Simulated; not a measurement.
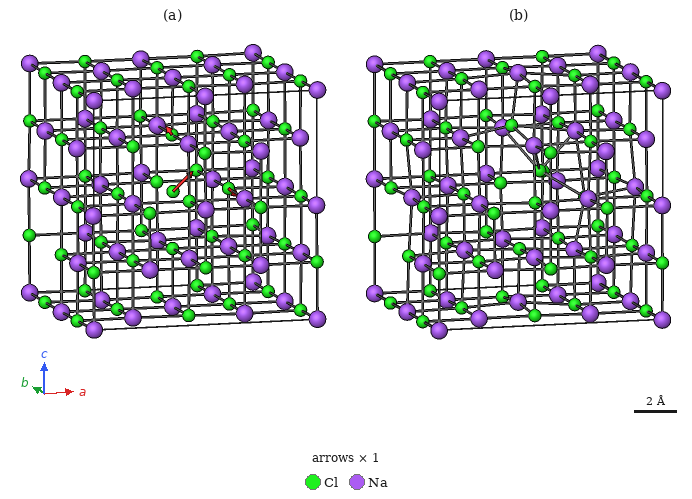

The structure of a defect cell of composition Cl₃₃Na₃₁ (cell charge −1) before (left) and after (right) a relaxation, at one scale. The red arrows give the displacements, at their true length.

Style: ball-and-stick. Shown: the cell of the calculation (origin shifted), slightly off an axis.

These are results of DFT, PBEsol, PAW, plane waves, not measurements. Settings: plane-wave cutoff 420 eV; k-point mesh 1 × 1 × 1; mesh shifted by (0.25, 0.25, 0.25); collinear spin; atoms relaxed in a fixed cell; force threshold 0.03 eV/Å; at most 80 steps.

### Describe what moved and what it gained.

The largest move is that of a Cl atom, 1.41 Å along [1 0 1]. By element the largest moves are Cl 1.41 Å, Na 0.24 Å. The lattice vectors keep their values. Some distances before and after: Cl–Na 3.966 → 2.591 Å, Cl–Cl 2.780 → 3.927 Å, Cl–Cl 2.786 → 3.903 Å, Cl–Na 3.974 → 3.298 Å. New bonds form, among them: Cl–Na (3.97 → 2.59 Å). Among the angles between lasting bonds that change: Na–Cl–Na 178.6° → 149.9°, Na–Cl–Na 178.4° → 152.4°, Na–Cl–Na 89.2° → 110.3°. After 17 geometry steps the energy has fallen by 1.757 eV per cell of the calculation. The largest force component goes from 1.5 to 0.013 eV/Å. The run took 32 s on 1 × NVIDIA GB300 Max-Q with 8 threads of Arm Neoverse-V2, peak memory 2 GiB.

Limits of the set-up: the cell is charged, on a uniform background, and energies carry no finite-size correction.
